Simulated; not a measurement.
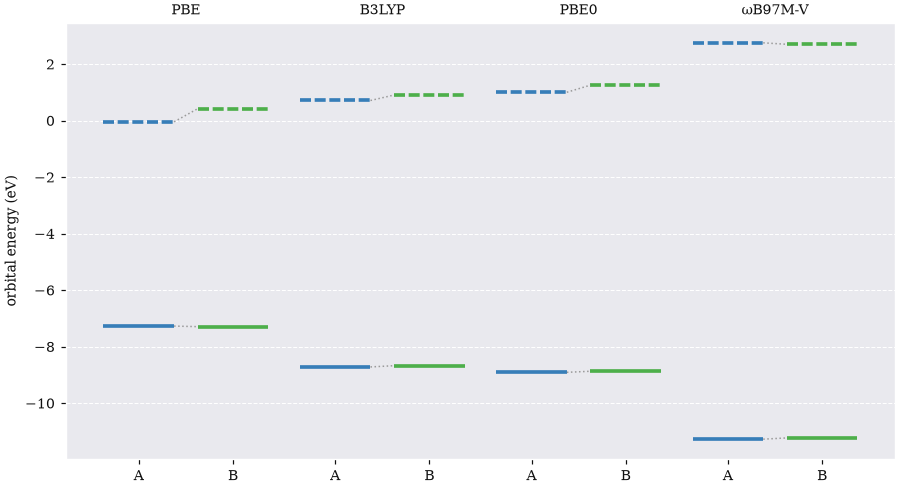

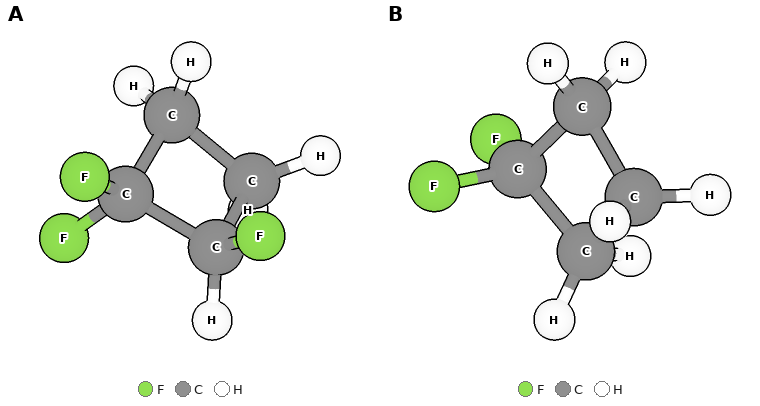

One change: A, C₄H₅F₃ (SMILES F[C@@H]1CCC1(F)F), becomes B, C₄H₆F₂ (SMILES FC1(F)CCC1). F on C is replaced by H. HOMO (solid) and LUMO (dashed) computed in def2-TZVPP at PBE0-D4/def2-TZVP geometries, both minima by their frequencies, gas phase. Empty levels above zero depend strongly on the basis.

Question: What does the change do to HOMO and LUMO?

Answer: PBE: the HOMO falls by 0.02 eV, the LUMO rises by 0.46 eV, and the separation goes from 7.23 to 7.71 eV. B3LYP: the HOMO rises by 0.04 eV, the LUMO rises by 0.19 eV, and the separation goes from 9.43 to 9.58 eV. PBE0: the HOMO rises by 0.04 eV, the LUMO rises by 0.25 eV, and the separation goes from 9.91 to 10.12 eV. ωB97M-V: the HOMO rises by 0.04 eV, the LUMO falls by 0.05 eV, and the separation goes from 14.02 to 13.93 eV.

Question: Do the functionals agree on the effect?

Answer: Not on every direction; the HOMO shift lies between −0.02 and 0.04 eV and the LUMO shift between −0.05 and 0.46 eV, while the separations themselves differ by up to 6.8 eV between functionals.

Known limits of this run: one conformer of each flexible molecule.
